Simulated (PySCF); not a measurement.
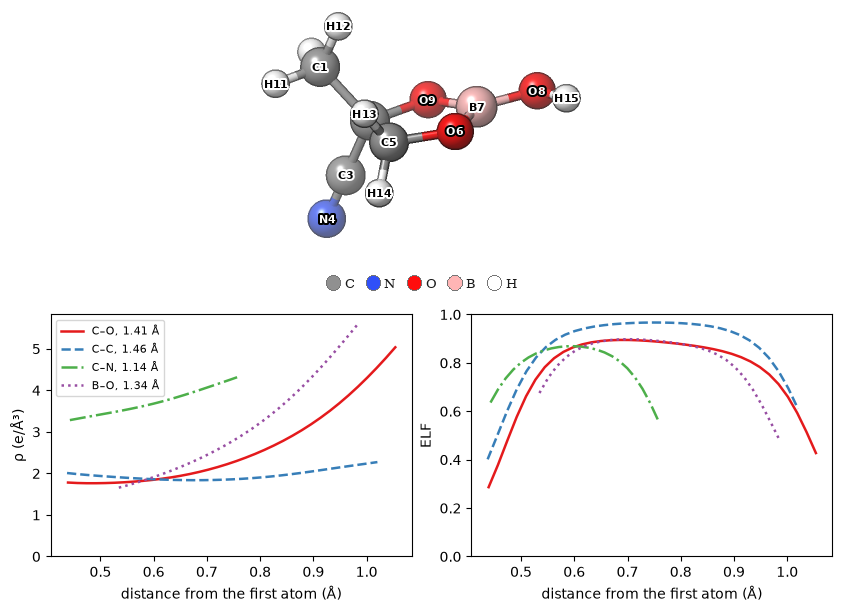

Figure. C₄H₆BNO₃ (SMILES C[C@]1(C#N)COB(O)O1). Electron density and ELF along straight lines between neighbouring atoms. The curves leave out the atomic cores. The structure is drawn too.

Geometry: GFN2-xTB.

Level of theory: PySCF 2.14.0, wB97X-D/def2-SVPD, SCF density, gas phase.

Input file:

```
{"job": {"kind": "uv", "xc": "wB97X-D", "basis": "def2-SVPD", "nstates": 8, "ntriplets": 3}, "charge": 0, "multiplicity": 1}
C     -1.752414     0.552690     0.147692
C     -0.446443    -0.030017    -0.397473
C     -0.687249    -0.625100    -1.705936
N     -0.871414    -1.108677    -2.724186
C      0.200959    -1.088373     0.555647
O      1.470525    -0.575059     0.870413
B      1.637567     0.635158     0.220992
O      2.730655     1.399326     0.304452
O      0.539410     0.984246    -0.520849
H     -2.111715     1.328774    -0.523685
H     -2.503490    -0.229523     0.229438
H     -1.569872     0.992290     1.125391
H     -0.381923    -1.204399     1.474824
H      0.313832    -2.062694     0.068709
H      3.427158     1.039347     0.852660
```

Run with:

```sh
OMP_NUM_THREADS=1 python probes_run.py task.json out
```

Q: What kind of bonding do the profiles show?

A: C–O (1.41 Å): ρ at the midpoint is about 2.1 e/Å³, with its minimum of 1.8 e/Å³ about 0.5 Å from C; the ELF peaks at about 0.90 between the atoms; a shared but strongly polarised pair.
C–C (1.46 Å): ρ is about 1.8 e/Å³ halfway; the ELF peaks at about 0.95 between the atoms (localised, covalent bonding).
C–N (1.14 Å): the density is about 3.6 e/Å³ at the midpoint; the ELF peaks at about 0.85 between the atoms; a multiple bond.
B–O (1.34 Å): ρ is about 2.3 e/Å³ halfway; the ELF peaks at about 0.90 between the atoms, as expected for a short, strongly polar bond.

The TDDFT wB97X-D/def2-SVPD run behind this (15 atoms in its input) needed 2.1 min on one thread of Arm Neoverse N1, with a peak memory of 1 GiB. The host was shared, so the time is rough.
